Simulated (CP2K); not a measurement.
**BCNF2 (SMILES N#CB(F)F) at PM3**

Aim: the vertical electron affinity of BCNF2 at PM3, from 2 runs. 

The calculation is run with CP2K 2026.2.

5 further runs of the same task are left out: 2 that didn't finish, 3 set aside as unsound or not needed. Runs told in other sessions of the task aren't counted.

### Step 1. The structure to begin with

BCNF2: 5 atoms, total charge 0, spin state singlet. As SMILES, `N#CB(F)F`. The coordinates come from a PBE0-D4/def2-TZVP relaxation.

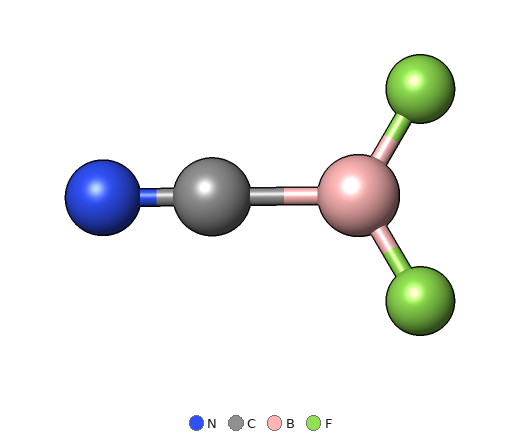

The structure, seen from a chosen angle (nitrogen blue, carbon grey, boron pink, fluorine green).

### Step 2. A single-point energy at PM3

molecule.xyz reads:

```xyz
5

N     -0.715100     1.789700     0.801000
C     -0.319400     0.804800     0.359300
B      0.212000    -0.517400    -0.233800
F      1.451200    -0.872800    -0.026200
F     -0.578700    -1.277900    -0.941900
```

qs.inp reads:

```
&GLOBAL
   PROJECT qs
   RUN_TYPE ENERGY
   PRINT_LEVEL MEDIUM
&END GLOBAL
&FORCE_EVAL
   METHOD Quickstep
   &DFT
      CHARGE 0
      MULTIPLICITY 1
      &QS
         METHOD PM3
         EPS_DEFAULT 1.0E-10
         &SE
            &COULOMB
               CUTOFF [angstrom] 50
               RC_RANGE [angstrom] 0
            &END COULOMB
            &EXCHANGE
               CUTOFF [angstrom] 50
               RC_RANGE [angstrom] 0
            &END EXCHANGE
         &END SE
      &END QS
      &POISSON
         PERIODIC NONE
         POISSON_SOLVER ANALYTIC
      &END POISSON
      &SCF
         SCF_GUESS ATOMIC
         EPS_SCF 1.0E-07
         MAX_SCF 40
         &OT ON
            MINIMIZER DIIS
            PRECONDITIONER FULL_ALL
         &END OT
         &OUTER_SCF
            EPS_SCF 1.0E-07
            MAX_SCF 8
         &END OUTER_SCF
      &END SCF
      &PRINT
         &MOMENTS
            PERIODIC F
            REFERENCE COM
            MAX_MOMENT 1
         &END MOMENTS
         &MO_CUBES
            NLUMO 5
            NHOMO -1
            WRITE_CUBE F
         &END MO_CUBES
         &HIRSHFELD OFF
         &END HIRSHFELD
      &END PRINT
   &END DFT
   &SUBSYS
      &CELL
         ABC [angstrom] 18.2 19.1 17.7
         PERIODIC NONE
      &END CELL
      &TOPOLOGY
         COORD_FILE_NAME molecule.xyz
         COORD_FILE_FORMAT XYZ
         &CENTER_COORDINATES
         &END CENTER_COORDINATES
      &END TOPOLOGY
   &END SUBSYS
&END FORCE_EVAL
```

Started as:

```sh
$ OMP_NUM_THREADS=1 cp2k.psmp -i qs.inp -o qs.out
```

The program printed:

```text
CP2K| version string:                                       CP2K version 2026.2
[...]
 GLOBAL| Method name                                                        CP2K
[...]
 GLOBAL| Run type                                                         ENERGY
[...]
                             - Atoms:                                          5
[...]
                             - Spherical basis functions:                     20
[...]
 Number of electrons:                                                         26
[...]
     1 OT DIIS     0.15E+00    0.0     0.40616483       -41.0447160252 -4.10E+01
[...]
     7 OT DIIS     0.15E+00    0.0     0.00000009       -44.9083262933 -8.54E-12
  *** SCF run converged in     7 steps ***
  Core-core repulsion energy [eV]:                           1483.52552782461566
  Core Hamiltonian energy [eV]:                             -2085.42079144842546
  Two-electron integral energy [eV]:                        -1240.24488299625614
  Electronic energy [eV]:                                   -2705.54323294655342
  Total energy [eV]:                                        -1222.01770512193775
  Atomic reference energy [eV]:                              1215.82130228457163
  Heat of formation [kcal/mol]:                              -142.89245533814281
[...]
 SE_DIPOLE| Moment [Debye]         -0.68056570       1.69377687       0.75983366
 SE_DIPOLE| Derivative [a.u.]       0.00000000       0.00000000       0.00000000
 *** WARNING in qs_scf_post_se.F:140 :: Printing of MO cube files not ***
 *** implemented for Semi-Empirical method.                           ***
 ENERGY| Total FORCE_EVAL ( QS ) energy [hartree]            -44.908326293280581
[...]
```

It took 0.6 s on 1 thread of Arm Neoverse V1, shared host.

### Step 3. The doublet anion at the same level

molecule.xyz is that of step 2.

molecule.inp reads:

```
&FORCE_EVAL
   METHOD QS
   &DFT
      CHARGE -1
      MULTIPLICITY 2
      UKS T
      &QS
         METHOD PM3
         EPS_DEFAULT 1.0E-10
         &SE
            &COULOMB
               CUTOFF [angstrom] 50
               RC_RANGE [angstrom] 0
            &END COULOMB
            &EXCHANGE
               CUTOFF [angstrom] 50
               RC_RANGE [angstrom] 0
            &END EXCHANGE
         &END SE
      &END QS
      &POISSON
         PERIODIC NONE
         POISSON_SOLVER ANALYTIC
      &END POISSON
      &SCF
         SCF_GUESS ATOMIC
         EPS_SCF 1.0E-07
         MAX_SCF 40
         &OT ON
            MINIMIZER DIIS
            PRECONDITIONER FULL_ALL
         &END OT
         &OUTER_SCF
            EPS_SCF 1.0E-07
            MAX_SCF 8
         &END OUTER_SCF
      &END SCF
      &PRINT
         &MOMENTS
            PERIODIC F
            REFERENCE COM
            MAX_MOMENT 1
         &END MOMENTS
         &MO_CUBES
            NLUMO 5
            NHOMO -1
            WRITE_CUBE F
         &END MO_CUBES
         &HIRSHFELD OFF
         &END HIRSHFELD
      &END PRINT
   &END DFT
   &SUBSYS
      &CELL
         ABC [angstrom] 18.2 19.1 17.7
         PERIODIC NONE
      &END CELL
      &TOPOLOGY
         COORD_FILE_NAME molecule.xyz
         COORD_FILE_FORMAT XYZ
         &CENTER_COORDINATES
         &END CENTER_COORDINATES
      &END TOPOLOGY
   &END SUBSYS
&END FORCE_EVAL
&GLOBAL
   PROJECT molecule
   RUN_TYPE ENERGY
   PRINT_LEVEL MEDIUM
&END GLOBAL
```

Started as:

```sh
$ OMP_NUM_THREADS=1 cp2k.psmp -i molecule.inp -o molecule.out
```

The program printed:

```text
CP2K| version string:                                       CP2K version 2026.2
[...]
 GLOBAL| Method name                                                        CP2K
[...]
 GLOBAL| Run type                                                         ENERGY
[...]
                             - Atoms:                                          5
[...]
                             - Spherical basis functions:                     20
[...]
 Number of electrons:                                                         14
[...]
     1 OT DIIS     0.15E+00    0.0     0.20263078       -41.0555514412 -4.11E+01
[...]
    13 OT DIIS     0.15E+00    0.0     0.00000008       -44.9620814464 -7.27E-12
  *** SCF run converged in    13 steps ***
  Core-core repulsion energy [eV]:                           1483.52552782461566
  Core Hamiltonian energy [eV]:                             -2119.77075835617097
  Two-electron integral energy [eV]:                        -1174.47045339364149
  Electronic energy [eV]:                                   -2707.00598505299195
  Total energy [eV]:                                        -1223.48045722837605
  Atomic reference energy [eV]:                              1215.82130228457163
  Heat of formation [kcal/mol]:                              -176.62432292744398
[...]
 SE_DIPOLE| Moment [Debye]         -0.67920927       1.69059682       0.75822102
 SE_DIPOLE| Derivative [a.u.]       0.00000000       0.00000000       0.00000000
 *** WARNING in qs_scf_post_se.F:140 :: Printing of MO cube files not ***
 *** implemented for Semi-Empirical method.                           ***
 ENERGY| Total FORCE_EVAL ( QS ) energy [hartree]            -44.962081446423440
[...]
```

It took 1.1 s on 1 thread of Arm Neoverse V1, shared host.

### Step 4. Outcome

Level: PM3.

```
                                         quantity            value
                      singlet BCNF2: total energy     -44.90833 Eh
                     singlet BCNF2: dipole moment           1.98 D
                 singlet BCNF2: heat of formation  -142.9 kcal/mol
                      doublet anion: total energy     -44.96208 Eh
                 doublet anion: heat of formation  -176.6 kcal/mol
vertical electron affinity (to the doublet anion)         1.463 eV
```

In words: At fixed nuclei the extra electron is bound by 1.46 eV (141 kJ/mol). A minimal valence basis can't be trusted even for the sign of an electron affinity.
